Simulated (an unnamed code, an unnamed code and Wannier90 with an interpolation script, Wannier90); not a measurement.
# G0W0 band structure of SnS2 (1T monolayer), part 2 of 3

Wanted: quasiparticle gap and band widths of SnS2 (1T monolayer) over the whole zone.

unnamed code; PBE, Wannier functions and G0W0, plane waves, PAW. Known limits of the many-body steps: not at the basis limit; no spin-orbit coupling.

So far. Step 2 (PBE bands): The gap is indirect, with the least direct gap 0.23 eV higher.

## (4) Wannier functions by Wannier90 (S:3p Sn:5p) on 24×24×1

Localised functions give a small Hamiltonian that interpolates between mesh points at no cost.

This step: maximally localised Wannier functions from the overlaps of PBE states (plane waves, PAW).

w.win reads:

```
num_iter = 1200
conv_tol = 1.0e-8
conv_window = 5
dis_num_iter = 4000
dis_conv_tol = 1.0e-8
dis_mix_ratio = 0.7
write_hr = true
use_ws_distance = false
num_print_cycles = 50
! dft wannier90 interface
! projections by site (counted from 0) and shell: 1 3P, 2 3P, 0 5P
! states of the run's bands (counted from 1): 1-35
num_bands = 35
num_wann  = 9
dis_win_min = -11.13
dis_win_max = 6.32
dis_froz_min = -11.13
dis_froz_max = -1.46
guiding_centres = true
shell_list = 5 1

begin unit_cell_cart
Ang
         3.70456561340538                      0.0                      0.0
        -1.85228280670269       3.2082479311953405                      0.0
                      0.0                      0.0                     29.1
end unit_cell_cart

begin atoms_frac
Sn                       0.0                      0.0                      0.5
S         0.3333333333333333       0.6666666666666666             0.5507364035
S         0.6666666666666666       0.3333333333333333             0.4492635965
end atoms_frac

mp_grid = 24 24 1

[... the mesh's points ...]
```

Run with:

```sh
OMP_NUM_THREADS=1 mpirun -n 8 wannier90.x w > wannier90.x.log
```

Numbers of over 12 decimals in the logs are rounded to 6 here.

Log:

```text
TEM
                                    ------

                              Lattice Vectors (Ang)
                    a_1     3.704566   0.000000   0.000000
                    a_2    -1.852283   3.208248   0.000000
                    a_3     0.000000   0.000000  29.100000

                   Unit Cell Volume:     345.85830  (Ang^3)

                        Reciprocal-Space Vectors (Ang^-1)
                    b_1     1.696065   0.979224  -0.000000
                    b_2     0.000000   1.958448   0.000000
                    b_3     0.000000  -0.000000   0.215917

 *----------------------------------------------------------------------------*
 |   Site       Fractional Coordinate          Cartesian Coordinate (Ang)     |
 +----------------------------------------------------------------------------+
 | sn   1   0.00000   0.00000   0.50000   |    0.00000   0.00000  14.55000    |
 | s    1   0.33333   0.66667   0.55074   |   -0.00000   2.13883  16.02643    |
 | s    2   0.66667   0.33333   0.44926   |    1.85228   1.06942  13.07357    |
 *----------------------------------------------------------------------------*
                                ------------
                                K-POINT GRID
                                ------------

             Grid size = 24 x 24 x  1      Total points =  576

 *---------------------------------- MAIN ------------------------------------*
 |  Number of Wannier Functions               :                 9             |
 |  Number of Objective Wannier Functions     :                 9             |
 |  Number of input Bloch states              :                35             |
 |  Output verbosity (1=low, 5=high)          :                 1             |
 |  Timing Level (1=low, 5=high)              :                 1             |
 |  Optimisation (0=memory, 3=speed)          :                 3             |
 |  Length Unit                               :               Ang             |
 |  Post-processing setup (write *.nnkp)      :                 F             |
 |  Using Gamma-only branch of algorithms     :                 F             |
 *----------------------------------------------------------------------------*
 *------------------------------- WANNIERISE ---------------------------------*
 |  Total number of iterations                :              1200             |
 |  Number of CG steps before reset           :                 5             |
 |  Trial step length for line search         :             2.000             |
 |  Convergence tolerence                     :         0.100E-07             |
 |  Convergence window                        :                 5             |
 |  Iterations between writing output         :                50             |
 |  Iterations between backing up to disk     :               100             |
 |  Write r^2_nm to file                      :                 F             |
 |  Write xyz WF centres to file              :                 F             |
 |  Write on-site energies <0n|H|0n> to file  :                 F             |
 |  Use guiding centre to control phases      :                 T             |
 |  Use phases for initial projections        :                 F             |
 |  Iterations before starting guiding centres:                 0             |
 |  Iterations between using guiding centres  :                 1             |
 *----------------------------------------------------------------------------*
 *------------------------------- DISENTANGLE --------------------------------*
 |  Using band disentanglement                :                 T             |
 |  Total number of iterations                :              4000             |
 |  Mixing ratio                              :             0.700             |
 |  Convergence tolerence                     :         1.000E-08             |
 |  Convergence window                        :                 3             |
 *----------------------------------------------------------------------------*
 *-------------------------------- PLOTTING ----------------------------------*
 |  Plotting Hamiltonian in WF basis          :                 T             |
 *----------------------------------------------------------------------------*

 *---------------------------------- K-MESH ----------------------------------*
 +----------------------------------------------------------------------------+
 |                    Distance to Nearest-Neighbour Shells                    |
 |                    ------------------------------------                    |
 |          Shell             Distance (Ang^-1)          Multiplicity         |
 |          -----             -----------------          ------------         |
 |             1                   0.081602                      6            |
 |             2                   0.141339                      6            |
 |             3                   0.163204                      6            |
 |             4                   0.215899                     12            |
 |             5                   0.215917                      2            |
 |             6                   0.230823                     12            |
 |             7                   0.244806                      6            |
[...]
<<<      Delta < 1.000E-08  over  3 iterations     >>>
             <<< Disentanglement convergence criteria satisfied >>>

        Final Omega_I    23.59971852 (Ang^2)

 +----------------------------------------------------------------------------+

 Writing checkpoint file w.chk... done

 *------------------------------- WANNIERISE ---------------------------------*
 +--------------------------------------------------------------------+<-- CONV
 | Iter  Delta Spread     RMS Gradient      Spread (Ang^2)      Time  |<-- CONV
 +--------------------------------------------------------------------+<-- CONV

 ------------------------------------------------------------------------------
 Initial State
  WF centre and spread    1  (  0.000000,  2.138832, 16.003595 )     2.46694186
  WF centre and spread    2  (  0.000000,  2.134601, 15.968609 )     2.19532909
  WF centre and spread    3  (  0.000000,  2.143072, 15.968609 )     2.19533807
  WF centre and spread    4  (  1.852283,  1.069416, 13.096405 )     2.46694186
  WF centre and spread    5  (  1.852283,  1.073647, 13.131391 )     2.19532909
  WF centre and spread    6  (  1.852283,  1.065175, 13.131391 )     2.19533807
  WF centre and spread    7  (  0.000000, -0.000000, 14.550000 )     3.55975795
  WF centre and spread    8  (  0.000000, -0.000000, 14.550000 )     4.02116985
  WF centre and spread    9  ( -0.000000, -0.000000, 14.550000 )     4.02116985
  Sum of centres and spreads (  5.556848,  9.624744,130.950000 )    25.31731569

      0     0.253E+02     0.0000000000       25.3173156880       6.09  <-- CONV
        O_D=      0.0755224 O_OD=      1.6420748 O_TOT=     25.3173157 <-- SPRD
 ------------------------------------------------------------------------------
 Cycle:      1
  WF centre and spread    1  (  0.000000,  2.138832,-13.090429 )     2.44944751
  WF centre and spread    2  (  0.000000,  2.134337,-13.130878 )     2.18938303
  WF centre and spread    3  (  0.000000,  2.143337,-13.130876 )     2.18938058
  WF centre and spread    4  (  1.852283,  1.069416, 13.090429 )     2.44944751
[...]
WF centre and spread    7  (  0.000000, -0.000000,-14.550000 )     3.55279621
[...]
WF centre and spread    9  ( -0.000000, -0.000000,-14.550000 )     3.98907897
  Sum of centres and spreads (  5.556848,  9.624744,-14.550000 )    25.18740343

      1    -0.130E+00     0.2758399457       25.1874034310       6.11  <-- CONV
        O_D=      0.0693068 O_OD=      1.5183781 O_TOT=     25.1874034 <-- SPRD
 Delta: O_D= -0.6215554E-02 O_OD= -0.1236967E+00 O_TOT= -0.1299123E+00 <-- DLTA
 ------------------------------------------------------------------------------
 Cycle:     50
  WF centre and spread    1  (  0.000000,  2.138824,-13.059859 )     2.43297521
  WF centre and spread    2  (  0.000000,  2.133685,-13.127378 )     2.19289751
  WF centre and spread    3  (  0.000000,  2.143975,-13.127371 )     2.19283418
[...]
WF centre and spread    7  (  0.000000, -0.000000,-14.550000 )     3.41418541
[...]
WF centre and spread    9  ( -0.000000, -0.000000,-14.550000 )     3.73664410
  Sum of centres and spreads (  5.556848,  9.624744,-14.550000 )    24.52509645

     50    -0.115E-04     0.0063183480       24.5250964515       6.54  <-- CONV
        O_D=      0.0432412 O_OD=      0.8821367 O_TOT=     24.5250965 <-- SPRD
 Delta: O_D= -0.4426462E-05 O_OD= -0.7109031E-05 O_TOT= -0.1153549E-04 <-- DLTA
 ------------------------------------------------------------------------------
 Cycle:    100
[...]
WF centre and spread    8  (  0.000000, -0.000000, 14.550000 )     3.73562188
[...]
Sum of centres and spreads (  5.556848,  9.624744,-14.550000 )    24.52500992

    100    -0.154E-10     0.0000920413       24.5250099193       6.99  <-- CONV
        O_D=      0.0430117 O_OD=      0.8822797 O_TOT=     24.5250099 <-- SPRD
 Delta: O_D= -0.4630238E-09 O_OD=  0.4476290E-09 O_TOT= -0.1539746E-10 <-- DLTA
 ------------------------------------------------------------------------------

             <<<     Delta < 1.000E-08  over  5 iterations     >>>
             <<< Wannierisation convergence criteria satisfied >>>

 Final State
  WF centre and spread    1  (  0.000000,  2.138818,-13.059767 )     2.43403770
  WF centre and spread    2  (  0.000000,  2.133723,-13.127356 )     2.19306149
  WF centre and spread    3  (  0.000000,  2.143942,-13.127349 )     2.19299837
  WF centre and spread    4  (  1.852283,  1.069430, 13.059767 )     2.43403770
  WF centre and spread    5  (  1.852283,  1.074525, 13.127356 )     2.19306149
  WF centre and spread    6  (  1.852283,  1.064306, 13.127349 )     2.19299837
  WF centre and spread    7  (  0.000000, -0.000000,-14.550000 )     3.41378578
  WF centre and spread    8  (  0.000000, -0.000000, 14.550000 )     3.73561739
  WF centre and spread    9  ( -0.000000, -0.000000,-14.550000 )     3.73541159
  Sum of centres and spreads (  5.556848,  9.624744,-14.550000 )    24.52500988

         Spreads (Ang^2)       Omega I      =    23.599718517
        ================       Omega D      =     0.043010260
                               Omega OD     =     0.882281106
    Final Spread (Ang^2)       Omega Total  =    24.525009883
 ------------------------------------------------------------------------------

 Writing checkpoint file w.chk... done

 *---------------------------------------------------------------------------*
 |                               PLOTTING                                    |
 *---------------------------------------------------------------------------*

 All done: wannier90 exiting
```

Numbers from this step:

| Item | Value |
| --- | --- |
| gauge-invariant spread | 23.60 Å² |
| diagonal spread | 0.04301 Å² |
| off-diagonal spread | 0.8823 Å² |
| total spread | 24.53 Å² |
| disentanglement steps | 577 |
| r.m.s. interpolation error | 1.71e-4 eV |
| r.m.s. error near the gap | 1.94e-4 eV |

Near the gap the model misses directly solved bands by 0.2 meV r.m.s. and by 1 meV at most in the window tested. This tests the starting bands, not the corrections carried with them.

Wannier functions, by row:

```
function  x (Å)  y (Å)   z (Å)  spread (Å²)  nearest atom  distance (Å)
       1      0  2.139  -13.06        2.434            S2         0.014
       2      0  2.134  -13.13        2.193            S2         0.054
       3      0  2.144  -13.13        2.193            S2         0.054
       4  1.852  1.069   13.06        2.434            S3         0.014
       5  1.852  1.075   13.13        2.193            S3         0.054
       6  1.852  1.064   13.13        2.193            S3         0.054
       7      0      0  -14.55        3.414           Sn1             0
       8      0      0   14.55        3.736           Sn1             0
       9      0      0  -14.55        3.735           Sn1             0
```

Frozen up to 5.38 eV; above it the model need not follow the bands. The electronic bands at the labelled points (eV, zero at the valence-band top):

```
point  band 10  band 11  band 12  band 13  band 14  band 15  band 16  band 17
    Γ    -0.47    -0.47    -0.11    -0.11     2.31     3.79     5.40     5.40
    M    -2.17    -1.90    -0.42    -0.23     1.58     4.79     6.64     7.13
    K    -3.42    -3.00    -0.56    -0.56     2.66     6.46     6.46     7.52
    Γ    -0.47    -0.47    -0.11    -0.11     2.31     3.79     5.40     5.40
```

The same for Kohn-Sham, solved directly:

| point | band 10 | band 11 | band 12 | band 13 | band 14 | band 15 | band 16 | band 17 |
| --- | --- | --- | --- | --- | --- | --- | --- | --- |
| Γ | -0.47 | -0.47 | -0.11 | -0.11 | 2.31 | 3.79 | 5.40 | 5.40 |
| M | -2.17 | -1.90 | -0.42 | -0.23 | 1.58 | 4.79 | 6.42 | 6.45 |
| K | -3.42 | -3.00 | -0.56 | -0.56 | 2.66 | 6.20 | 6.20 | 7.47 |
| Γ | -0.47 | -0.47 | -0.11 | -0.11 | 2.31 | 3.79 | 5.40 | 5.40 |

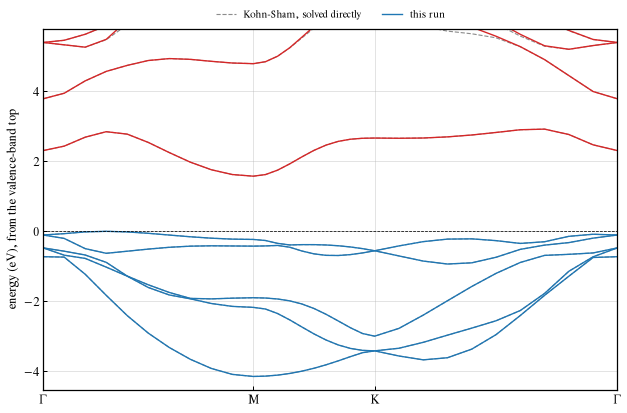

Electronic bands along the path; lines of filled and empty bands in two colours; dashed: Kohn-Sham, solved directly.

## (5) G0W0 at every point of the mesh: 12×12×1 mesh, 561 empty bands, screening to 80 eV

Now the one-shot GW correction: screening in the RPA, then the self-energy of the levels asked for.

This step: G0W0 on PBE, plane waves, PAW.

input.yaml reads:

```yaml
crystal:
  lattice:
    - [3.7045656134, 0.0, 0.0]
    - [-1.8522828067, 3.2082479312, 0.0]
    - [0.0, 0.0, 29.1]
  atoms:
    - { symbol: Sn, position: [0.0, 0.0, 0.5] }
    - { symbol: S, position: [0.3333333333, 0.6666666667, 0.5507364035] }
    - { symbol: S, position: [0.6666666667, 0.3333333333, 0.4492635965] }
  periodic: [true, true, false]
kpoints:
  mp_grid: { grid: [12, 12, 1] }
hamiltonian:
  xc: pbe
scf:
  occupations: { method: fixed }
gw:
  n_empty_bands: 561
  ecut_chi: 80.0
  qp_bands: [v5, c4]
  screening: { model: contour_deformation }
```

Run with:

```sh
dft run input.yaml --threads 12 --pin off --max-ram 22118MiB --backend cpu --events-out ev --progress --plain --runs-dir out
```

Log:

```text
[...]
Crystal: 3 atoms, lattice volume = 345.858 Å³
Basis set: ecut = 420 eV, 6793 PW (Γ)
Bands: 17, of which v1, the nominal top of the filled ones, is band 13 counted from 1 (12 counted from 0)
Symmetry: 12 space group operations
[...]
k-points: 19 of 144
[...]
SCF iter   1: F=—  HF=-7829.477669 eV  |F-HF|=—  |Δ(HF+E_count)|=         —  Δρ=8.00e-4  dr2=4.98e-3  ethr=1.77e-3  ⟨swp⟩=8.1  Hψ=2036  notcnv=0  defer=37
[...]
SCF iter   7: F=-7829.477931 eV  HF=-7829.477931 eV  |F-HF|=8.31e-9  |Δ(HF+E_count)|=   3.01e-7  Δρ=2.07e-6  dr2=1.55e-8  ethr=3.85e-10  ⟨swp⟩=15.4  Hψ=2342  notcnv=0
SCF 1 converged in 7 iterations: F = -7829.477931 eV  dr2 = 1.55e-8
[...]
G₀W₀ screening: q 1/19
[... further progress lines ...]
SCF converged after 7 iterations
Free energy (F): -7829.477931 eV
[...]
Internal energy: -7829.477931 eV  (E = F + TS)
E sigma→0 (E₀):  -7829.477931 eV
Fermi energy:    -6.837654 eV
[...]
--- Band table (eV; the first three rows and the last of 19) ---
  k-point 0: bands = [... 9 lower, -7.3088, -7.3088, -6.9403, -6.9403, -4.5281, -3.0483, -1.4400, -1.4400]
  k-point 1: bands = [... 9 lower, -7.5335, -7.5240, -7.2157, -6.8654, -4.2305, -2.6592, -1.5689, -1.2729]
  k-point 2: bands = [... 9 lower, -7.9443, -7.8562, -7.4440, -6.8377, -3.9865, -2.2057, -1.2231, -0.8723]
  k-point 18: bands = [... 9 lower, -10.2507, -9.8307, -7.3906, -7.3906, -4.1703, -0.6341, -0.6341, 0.6314]
--- G₀W₀: contour deformation, 6 samples at zero and on the imaginary axis and 5 off it, 144 q-points, 561 empty bands' worth ---
  eigenvalues of the whole cell's RPA ε∞ on this k-mesh (on a slab, of 1 + 4πα/V) = 1.1568, 2.3709, 2.3709; static W/v taken at q = 0 is 0.648560
  bands read: the sum over 574 bands ends inside a degenerate multiplet in 1 slot, whose members it reads at an even weight; the widest, k=18: bands 574 to 575 (counted from 1) at 1/2 each
  `?` marks the rows in doubt; gw_qp.tsv's column doubts and the gw_qp event give each row's grounds
    ik  band        ε_KS         Σx   Σc(E_QP)       V_xc       Z   E_QP_lin       E_QP  E_QP is
     0     9     -7.5601   -17.2642     2.4489   -14.0363  0.7138    -8.3611    -8.3390  root
     0    10     -7.3088   -17.9084     1.9164   -15.3636  0.7294    -7.9475    -7.9372  root
     0    11     -7.3088   -17.9084     1.9164   -15.3636  0.7294    -7.9475    -7.9372  root
     0    12     -6.9403   -18.1272     1.7272   -15.8195  0.7288    -7.5293    -7.5207  root
     0    13     -6.9403   -18.1272     1.7272   -15.8195  0.7288    -7.5293    -7.5207  root
     0    14     -4.5281   -11.4153    -2.8866   -15.0163  0.7756    -3.8059    -3.8137  root
     0    15     -3.0483    -7.9824    -3.6277   -12.2393  0.7870    -2.4121    -2.4191  root
     0    16     -1.4400    -8.3600    -4.1913   -13.3609  0.7611    -0.6443    -0.6304  root
     0    17     -1.4400    -8.3600    -4.1913   -13.3609  0.7611    -0.6443    -0.6304  root
     1     9     -7.8730   -17.5467     2.0753   -14.8163  0.7180    -8.5444    -8.5280  root
     1    10     -7.5335   -17.8401     1.9728   -15.2321  0.7251    -8.1809    -8.1687  root
     1    11     -7.5240   -17.3348     2.4161   -14.1478  0.7148    -8.3161    -8.2949  root
     1    12     -7.2157   -17.7919     1.7868   -15.3960  0.7269    -7.8350    -7.8247  root
     1    13     -6.8654   -18.1222     1.7264   -15.8133  0.7300    -7.4561    -7.4478  root
[...]
4     9    -10.3867   -17.2394     3.0652   -13.3595  0.6856   -11.0053   -11.2014  root ?
[...]
5     9    -10.8208   -17.1725     3.2612   -13.1168  0.9045   -11.7687   -11.6154  root ?
[...]
6     9    -10.9822   -17.1140     3.3370   -12.9890  0.8307   -11.8981   -11.7702  root ?
[...]
9     9    -10.0722   -17.2087     3.0673   -13.4713  0.6240   -10.6535   -10.7422  root ?
[...]
11     9    -10.8851   -17.1357     3.2954   -13.0502  0.8678   -11.8195   -11.6752  root ?
[...]
13     9    -10.3380   -17.1090     3.0339   -13.2918  0.6720   -10.9624   -11.1214  root ?
[...]
14     9    -10.6532   -17.1341     3.1840   -13.1522  0.9029   -11.5556   -11.4511  root ?
[...]
15     9    -10.7476   -17.1513     3.2420   -13.1172  0.8962   -11.6680   -11.5398  root ?
[...]
16    10     -9.9056   -17.3755     3.1254   -13.6664  0.6454   -10.5095   -10.4893  root ?
[...]
17    10    -10.1020   -17.2534     3.0730   -13.4980  0.6319   -10.6873   -10.7845  root ?
[...]
18     9    -10.2507   -17.2764     3.0904   -13.4329  0.6378   -10.8307   -11.0039  root ?
    18    10    -10.2507   -17.2764     3.0904   -13.4329  0.6378   -10.8307   -11.0039  root ?
[...]
18    13     -7.3906   -17.6943     2.2285   -14.7554  0.7154    -8.1181    -8.1010  root
    18    14     -4.1703   -11.1943    -3.2450   -15.2750  0.7474    -3.3173    -3.3345  root
    18    15     -0.6341    -7.7872    -4.0898   -12.6598  0.7830     0.1907     0.1487  root
    18    16     -0.6341    -7.7872    -4.0898   -12.6598  0.7830     0.1907     0.1487  root
    18    17      0.6314    -8.7409    -4.9779   -14.5399  0.7013     1.4833     1.4526  root
```

Run time: 23 min. Hardware: 12 threads; peak memory 9 GiB; 4.5 h of CPU time.

Numbers from this step:

```yaml
bands_summed: 574
plane_waves_in_the_screening_matrix: 589
q_points_in_the_mesh: 144
g0w0_gap_on_the_mesh: 2.877 eV
k_of_the_valence_top: 0, 0.1667, 0
k_of_the_conduction_bottom: 0, -0.5, 0
starting_gap_on_the_mesh: 1.578 eV
z_at_the_valence_top: 0.7298
z_at_the_conduction_bottom: 0.7669
least_direct_g0w0_gap_on_the_computed_points: 3.142 eV
```

The gap on the mesh goes from 1.58 eV to 2.88 eV, a correction of +1.30 eV. Between the two edge states, bare exchange in place of the xc potential would open the gap by 5.90 eV, and correlation takes back 4.60 eV.

(Continued in part 3 of 3.)

[Paths, hosts, dates, memory and timing lines, banners, echoed tables and standing remarks are left out of the program output.]

[Logs are printed without paths, hosts, clocks, repeated set-up lines and the standing remarks that a program may print on its own settings, such as how far it seeks lower states.]

[Runs of the session that timed out or met a known fault of the program may be left out.]

[Hosts, paths, dates, database ids (printed as entryN), source tags and the programs' standing remarks are cut or masked in the printed files.]
